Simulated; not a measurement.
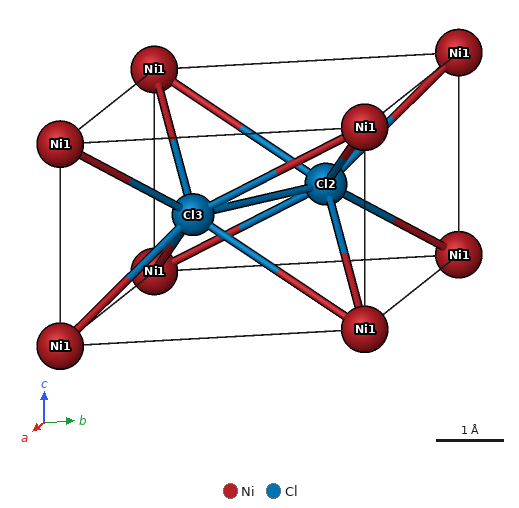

Figure 1. The input geometry (ball-and-stick view of the cell of the calculation, seen slightly off an axis; atoms are numbered from 1 in the order of the input).

**NiCl$_{2}$: single-point calculation**

NiCl$_{2}$ (P6/mmm, 3 atoms in the cell), computed with DFT, LDA, plane waves, PAW, spin-polarised.

The structure was built on a prototype by a generator; it need not be a known phase. Figures and captions count atoms from 1; the log counts them from 0 in places.

Input
```yaml
crystal:
  lattice:
    - [4.6736760554, 0.0, 0.0]
    - [-2.3368380277, 4.0475221931, 0.0]
    - [0.0, 0.0, 3.1296417527]
  atoms:
    - { symbol: Ni, position: [0.0, 0.0, 0.0], spin: 1.23 }
    - { symbol: Cl, position: [0.3333333333, 0.6666666667, 0.5], spin: 0.21 }
    - { symbol: Cl, position: [0.6666666667, 0.3333333333, 0.5], spin: 0.21 }
kpoints:
  mp_grid: { grid: [12, 12, 14] }
hamiltonian:
  xc: lda
scf:
  occupations: { method: gaussian, width: 0.1 }
  convergence: { dr2_threshold: 1.0e-06 }
output:
  forces: true
  eigenvalues: true
  stress: true
magnetization:
  spin_polarized: true
```

Command:
```bash
dft run input.yaml --threads 1 --pin off --max-ram 2560MiB --backend cpu --events-out ev --progress --plain --runs-dir out
```

What the program printed
```
Warning: scf.convergence.dr2_threshold = 1e-6 eV is looser than this run's default, which is 1e-7 eV or tighter. The error in the forces grows as the threshold's square root, so leave the key out unless less accurate forces are enough
Warning: output.stress: scf.convergence.dr2_threshold = 1e-6 eV is looser than the 3e-10 eV advised for a printed stress (1e-10 eV for each atom of the cell: 3). What an SCF threshold leaves in a stress goes as its square root, and in the free energy as the threshold itself, and one threshold admits the most on a small cell: of the crystals measured, under no hybrid functional and no lock of the moments, on runs that ended without the residual-converged pass, on stresses that held no estimate of that error, the worst erred by over 100 MPa in a component at 1e-7 eV an atom and by under 5 at 1e-10. Set scf.convergence.dr2_threshold to 3e-10 eV or tighter. The threshold is an SCF's pass mark: one that does not reach it within its budget of iterations ends unconverged, or closes short of it on a stop that the run arms, and scf.convergence.dr2_threshold's page says what that costs each kind of run
Engine: dft, x86_64-unknown-linux-gnu
Pseudopotentials: kind: paw
Pseudopotential: Ni, paw, valence charge 18, recommended cutoff 420 eV (normal), Ni.paw
Pseudopotential: Cl, paw, valence charge 7, recommended cutoff 420 eV (normal), Cl.paw
Functional definition: SPW92
  exchange = slater_x
  correlation = pw_c
Crystal: 3 atoms, lattice volume = 59.203 Å³
Basis set: ecut = 420 eV, 1157 PW (Γ)
Bands: 21, of which v1, the nominal top of the filled ones, is band 16 counted from 1 (15 counted from 0)
Symmetry: 24 space group operations
Space group: P6/mmm (ITA 191), of the structure as read, at distance tolerance 3.9e-5 Å
Magnetic group: BNS 191.233 (UNI 1463), of the structure as read, at distance tolerance 3.9e-5 Å
k-points: 152 of 2016
Non-local potential: Ni, projectors of the file, l = 0: 3, l = 1: 2, l = 2: 3, l = 3: 1
Non-local potential: Cl, projectors of the file, l = 0: 2, l = 1: 2, l = 2: 2
PAW form: soft (Blöchl's): semilocal exchange-correlation on the pseudo side does not see the compensation charge
PAW frozen core: Ni, regenerated for the run's functional, and the local potential with it (the file was generated under x = pbe(κ = 0.804, μ = 0.2195149727645171), c = pbe(β = 0.06672455060314922))
PAW frozen core: Cl, regenerated for the run's functional, and the local potential with it (the file was generated under x = pbe(κ = 0.804, μ = 0.2195149727645171), c = pbe(β = 0.06672455060314922))
PAW one-centre angular grid: Ni, 590 points (default); XC on 64 Gauss nodes
PAW one-centre angular grid: Cl, 110 points (default); XC on 64 Gauss nodes
Initial density: superposition of atomic densities (chi_scale 0.1, normalization cell, long waves kept (reshape's long-wave potential 0.02 eV rms))
Starting moments: Σ|m| = 1.65 μB on 3 of 3 sites
Initial wavefunctions: pseudopotential atomic-orbital guess
Functional: x = slater, c = lda
SCF iter   1: F=—  HF=-7860.438781 eV  |F-HF|=—  |Δ(HF+E_count)|=         —  Δρ=2.32e-1 (↑9.46e-2 ↓2.32e-1)  dr2=5.56e1  dr2_m=2.89e0  M=0.058 μB ∫|m|=0.073 μB  β_m=0.30  ethr=3.10e-3  ⟨swp⟩=4.7  Hψ=27530  notcnv=0
Mixer restart at iter 1: flushing history
preconditioner: auto → none  [metal: Δε(μ)=0.003 eV  Ē_g=8.348 eV  σ=0.100 eV  W_gap=0.02  n_scr=8 (ndim 8)  ℏωp=23.6 eV  f_vac=0.000  D(μ)=1.93/eV (n_scr^D=8)  sad-step TF]
SCF iter   2: F=—  HF=-7859.690903 eV  |F-HF|=—  |Δ(HF+E_count)|=   7.48e-1  Δρ=5.93e-2 (↑3.58e-2 ↓5.93e-2)  dr2=5.69e0  dr2_m=7.21e-1  M=0.257 μB ∫|m|=0.315 μB  β_m=0.34  ethr=3.10e-3  ⟨swp⟩=3.6  Hψ=19173  notcnv=0  defer=138
SCF iter   3: F=—  HF=-7858.581129 eV  |F-HF|=—  |Δ(HF+E_count)|=    1.11e0  Δρ=2.27e-2 (↑1.52e-2 ↓2.27e-2)  dr2=2.63e-1  dr2_m=7.81e-2  M=0.925 μB ∫|m|=0.941 μB  β_m=0.38  ethr=3.10e-3  ⟨swp⟩=3.6  Hψ=14322  notcnv=0  defer=22
SCF iter   4: F=—  HF=-7858.425485 eV  |F-HF|=—  |Δ(HF+E_count)|=   1.56e-1  Δρ=3.50e-2 (↑1.30e-2 ↓3.50e-2)  dr2=2.60e-1  dr2_m=2.60e-1  M=1.326 μB ∫|m|=1.344 μB  β_m=0.63  ethr=8.23e-4  ⟨swp⟩=2.7  Hψ=13240  notcnv=0  defer=4
SCF iter   5: F=—  HF=-7858.536833 eV  |F-HF|=—  |Δ(HF+E_count)|=   1.11e-1  Δρ=9.99e-3 (↑4.86e-3 ↓9.99e-3)  dr2=4.16e-2  dr2_m=2.65e-2  M=1.444 μB ∫|m|=1.474 μB  β_m=0.63  ethr=8.14e-4  ⟨swp⟩=3.2  Hψ=12906  notcnv=0  defer=4
SCF iter   6: F=—  HF=-7858.535764 eV  |F-HF|=—  |Δ(HF+E_count)|=   1.07e-3  Δρ=3.35e-3 (↑2.28e-3 ↓3.35e-3)  dr2=1.22e-2  dr2_m=9.00e-4  M=1.373 μB ∫|m|=1.409 μB  β_m=0.80  ethr=1.30e-4  ⟨swp⟩=2.6  Hψ=12907  notcnv=0  defer=12
SCF iter   7: F=—  HF=-7858.541119 eV  |F-HF|=—  |Δ(HF+E_count)|=   5.35e-3  Δρ=1.41e-3 (↑3.01e-4 ↓1.41e-3)  dr2=8.02e-4  dr2_m=3.58e-4  M=1.368 μB ∫|m|=1.405 μB  β_m=0.76  ethr=3.81e-5  ⟨swp⟩=2.0  Hψ=8017  notcnv=0  defer=12
SCF iter   8: F=—  HF=-7858.541365 eV  |F-HF|=—  |Δ(HF+E_count)|=   2.46e-4  Δρ=3.68e-4 (↑2.09e-4 ↓3.68e-4)  dr2=2.73e-5  dr2_m=4.35e-5  M=1.368 μB ∫|m|=1.406 μB  β_m=0.88  ethr=2.51e-6  ⟨swp⟩=2.0  Hψ=7976  notcnv=0  defer=10
SCF iter   9: F=—  HF=-7858.541387 eV  |F-HF|=—  |Δ(HF+E_count)|=   2.24e-5  Δρ=1.19e-4 (↑4.85e-5 ↓1.19e-4)  dr2=1.34e-5  dr2_m=8.79e-7  M=1.368 μB ∫|m|=1.405 μB  β_m=0.90  ethr=8.54e-8  ⟨swp⟩=2.0  Hψ=9646  notcnv=0  defer=10
SCF iter  10: F=—  HF=-7858.541387 eV  |F-HF|=—  |Δ(HF+E_count)|=   3.30e-7  Δρ=3.76e-5 (↑1.54e-5 ↓3.76e-5)  dr2=3.18e-7  dr2_m=3.56e-7  M=1.367 μB ∫|m|=1.404 μB  β_m=0.82  ethr=4.20e-8  ⟨swp⟩=2.0  Hψ=7651  notcnv=0  defer=10
SCF iter  11: F=—  HF=-7858.541387 eV  |F-HF|=—  |Δ(HF+E_count)|=   6.02e-8  Δρ=4.80e-6 (↑4.80e-6 ↓2.08e-6)  dr2=2.24e-8  dr2_m=2.15e-9  M=1.367 μB ∫|m|=1.404 μB  β_m=0.81  ethr=9.94e-10  ⟨swp⟩=2.2  Hψ=9491  notcnv=0  defer=10
SCF iter  12: F=-7858.541387 eV  HF=-7858.541387 eV  |F-HF|=2.02e-9  |Δ(HF+E_count)|=   1.08e-9  Δρ=1.44e-6 (↑7.48e-7 ↓1.44e-6)  dr2=1.81e-9  dr2_m=2.15e-10  M=1.367 μB ∫|m|=1.404 μB  ethr=7.00e-11  ⟨swp⟩=1.8  Hψ=17918  notcnv=0
SCF 1 converged in 12 iterations: F = -7858.541387 eV  dr2 = 1.81e-9
  greatest PAW one-centre occupation: 1.004 electrons in one spin orbital (limit 2), on the Ni atom at site 0 (counted from 0), in its partial waves of l = 1
```

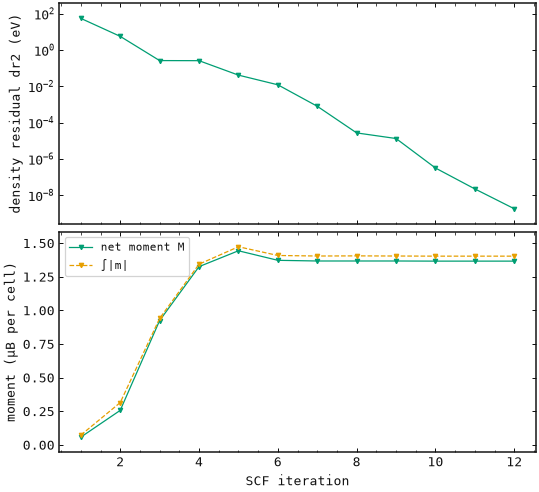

Figure 2. Convergence of the self-consistent field: density residual dr2 and magnetic moment against the SCF iteration. The residual falls at every step. The net moment goes from 0.1 to 1.4 μB per cell.

```
SCF converged after 12 iterations
Magnetization: 1.3667 μB (16.6834 up, 15.3166 down)
Absolute magnetization: 1.4037 μB (∫|ρ↑−ρ↓|, with the PAW one-centre terms)
Spin contamination: 0.0277 ħ² per cell (⟨S²⟩ above its minimum at these occupations)
Per-site moments (μB) at R_I (Å): [(1.0575581042807503, 1.2866923730098534), (0.15328821792918507, 1.113068603093624), (0.15328821792918512, 1.113068603093624)]
Free energy (F): -7858.541387 eV
Harris-Foulkes:  -7858.541387 eV  (|F-HF|=2.02e-9)
Internal energy: -7858.495408 eV  (E = F + TS)
E sigma→0 (E₀):  -7858.518397 eV
Entropy (-TS):   -0.045978 eV (-15.326 meV/atom)
Fermi energy:    5.942602 eV
--- Per-component energies (eV) ---
  E_band       = -486.562466
  E_kinetic    = 599.077716
  E_local      = -5332.161803  (includes V_loc(G=0)·N_el)
  E_nonlocal   = 718.108218
  E_hartree    = 2208.957426
  E_xc         = -288.940051
  E_vxc        = -342.515935  (∫ρ·V_xc dr)
  E_paw        = -2826.980604  (= ΣΔE_a)
  E_vpaw       = -546.985590  (= ΣTr[D̂ρ^β])
  E_aug_tail   = 0.000639  (compensation charges beyond the density's cutoff)
  E_ewald      = -2937.372054
  E_core_change = 0.815104  (= ΣΔE_core)
  E_smearing   = -0.045978  (= −TS)
  E_closure    = -0.000000  (closes the sum)
  Σ components = -7858.541387   (vs F -7858.541387, Δ=0.00e0)
--- Forces (eV/Å), atoms counted from 1 ---
  atom   1  Ni     0.00000000    -0.00000000     0.00000000
  atom   2  Cl     0.00000000    -0.00000000     0.00000000
  atom   3  Cl     0.00000000     0.00000000     0.00000000
  max |Σ_I F_I| component: 3.70e-17 eV/Å
--- Stress (GPa, compression-positive) ---
       -6.697088      -0.000000       0.000000
       -0.000000      -6.697088       0.000000
        0.000000       0.000000      -6.046250
  P = ⅓ Tr σ = -6.4801 GPa (-64.801 kbar)
--- Band table (eV; the first three rows and the last of 304) ---
  k-point 0 ↑: bands = ["-96.1372", "-57.0008", "-57.0008", "-56.9490", "-10.2172", "-7.6539", "1.0040", "1.0040", "3.9235", "3.9235", "4.1355", "4.2595", "4.7701", "4.7701", "4.9375", "4.9375", "5.8620", "5.8878", "13.4424", "13.4424", "13.7737"]
  k-point 1 ↑: bands = ["-96.1372", "-57.0008", "-57.0008", "-56.9494", "-10.1874", "-7.6305", "1.0368", "1.0368", "3.8839", "3.8990", "3.8990", "4.1925", "4.8220", "4.8220", "4.9262", "4.9262", "5.7036", "6.1124", "13.4419", "13.4419", "14.0184"]
  k-point 2 ↑: bands = ["-96.1371", "-57.0007", "-57.0007", "-56.9504", "-10.1022", "-7.5637", "1.1314", "1.1314", "3.1093", "3.8392", "3.8392", "4.3454", "4.8923", "4.8923", "4.9612", "4.9612", "5.2843", "6.5173", "13.4297", "13.4297", "14.5435"]
  k-point 151 ↓: bands = ["-94.9573", "-55.8500", "-55.8351", "-55.8351", "-8.3238", "-8.3238", "0.9006", "1.7824", "1.7824", "3.4718", "3.4718", "5.6752", "5.7792", "5.7792", "5.9035", "5.9035", "6.5226", "7.9024", "10.0249", "12.8775", "12.8775"]
```

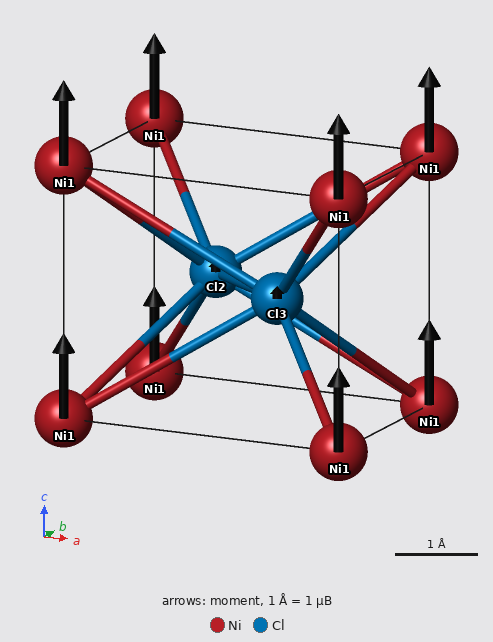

Figure 3. Magnetic moments of the sites as black arrows (ball-and-stick view of the cell of the calculation, seen slightly off an axis; atoms are numbered from 1 in the order of the input); small moments hardly show. The run is collinear, so the axis drawn is arbitrary. Site moments: Ni1 (1.06 μB); Cl2, Cl3 (0.15 μB). They are counted near the atoms and needn't add up to the moment of the cell.

Results in brief

```json
{"quantity": "outcome", "value": "converged"}
{"quantity": "space group (tolerance 0.01 Å)", "value": "P6/mmm (191)"}
{"quantity": "electrons treated", "value": "32"}
{"quantity": "free energy", "value": "−7858.5414 eV"}
{"quantity": "Fermi energy", "value": "5.943 eV"}
{"quantity": "gap on the k-point mesh", "value": "none (metallic)"}
{"quantity": "net moment of the cell", "value": "1.37 μB"}
{"quantity": "integrated absolute moment", "value": "1.40 μB"}
{"quantity": "pressure", "value": "−6.48 GPa"}
{"quantity": "largest force (length of the vector)", "value": "under 0.001 eV/Å"}
{"quantity": "hardware", "value": "1 thread of Intel Xeon (Granite Rapids), 192 GiB of memory available, shared host"}
{"quantity": "wall time", "value": "16 s"}
{"quantity": "peak memory", "value": "0.6 GiB"}
```

Notes

Settings chosen away from the usual ones: hamiltonian.xc set to lda (from pbe); scf.convergence.dr2_threshold set to 1e-06; basis.ecutwfc removed. Warnings of the run: the SCF threshold is loose for the printed forces; the SCF threshold is looser than advised for the printed stress. The cell is under a tension of 6.5 GPa at this level, so it is not at its equilibrium volume.
